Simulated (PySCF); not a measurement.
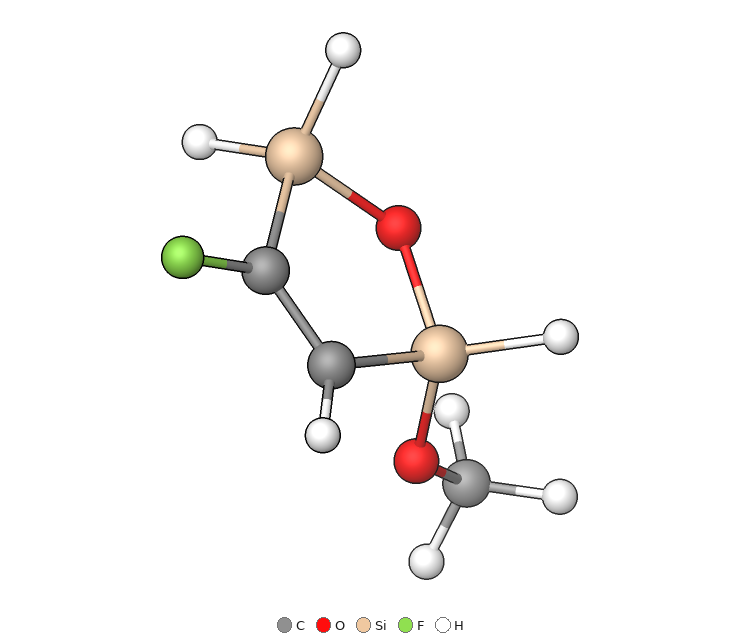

The geometry was computed by an optimisation with GFN2-xTB. No frequency run is at hand to confirm it as a minimum. Method: ωB97X-D/def2-SVPD, gas phase (PySCF 2.14.0). Excitations: vertical, linear response.

**Give the lowest vertical singlet excitation at this level.**

6.81 eV.

**Estimate the mean static polarisability.**

85.7 bohr³.

**Estimate the dipole moment.**

1.77 D.

**Give the HOMO–LUMO gap at this level.**

10.96 eV.

The geometry is semi-empirical. Around Si such bond lengths and angles can be off by a tenth of an ångström or more and by several degrees, and values that hang on the shape move with them.

Cost: the TDDFT wB97X-D/def2-SVPD run behind this (15 atoms in its input) took 80 s of wall time on one thread of Arm Neoverse V1, with a peak memory of 1 GiB. The host was shared with other jobs.
